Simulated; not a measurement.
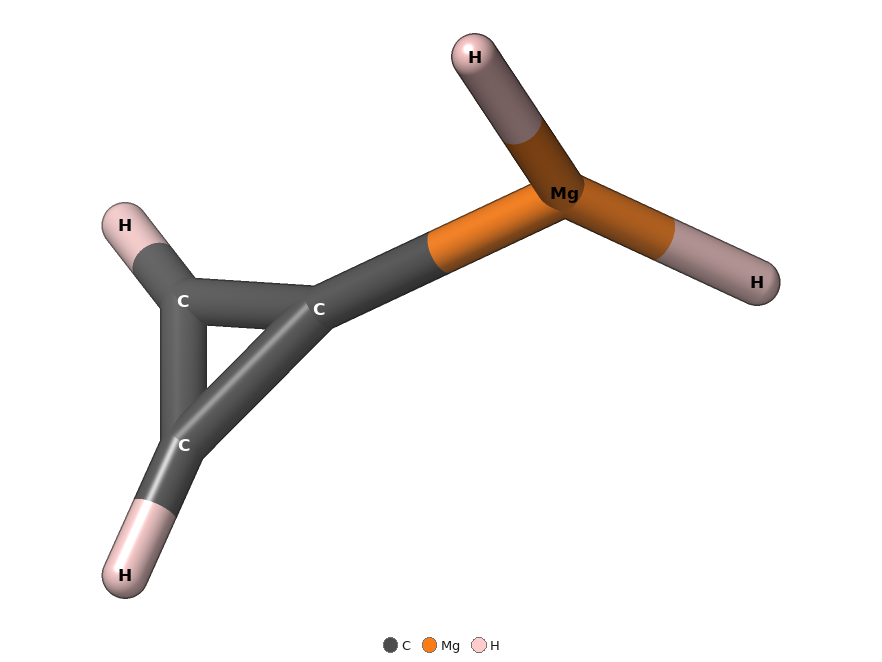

Computed geometry: PBE0-D4/def2-TZVP optimisation. No frequency run is at hand to confirm it as a minimum. Method: RKS PBE0-D4/def2-TZVPP.

Computed properties:

The species is C₃H₄Mg.
- HOMO energy (Kohn–Sham orbital): −5.96 eV
- LUMO energy (Kohn–Sham orbital): −2.11 eV
- HOMO–LUMO gap: 3.85 eV
- dispersion correction: −11.1 kJ/mol

The PBE0-D4/def2-TZVPP run behind this (8 atoms in its input) needed 2.1 s on 2 threads of Arm Neoverse V2. The host was shared with other jobs. The program was a development build.
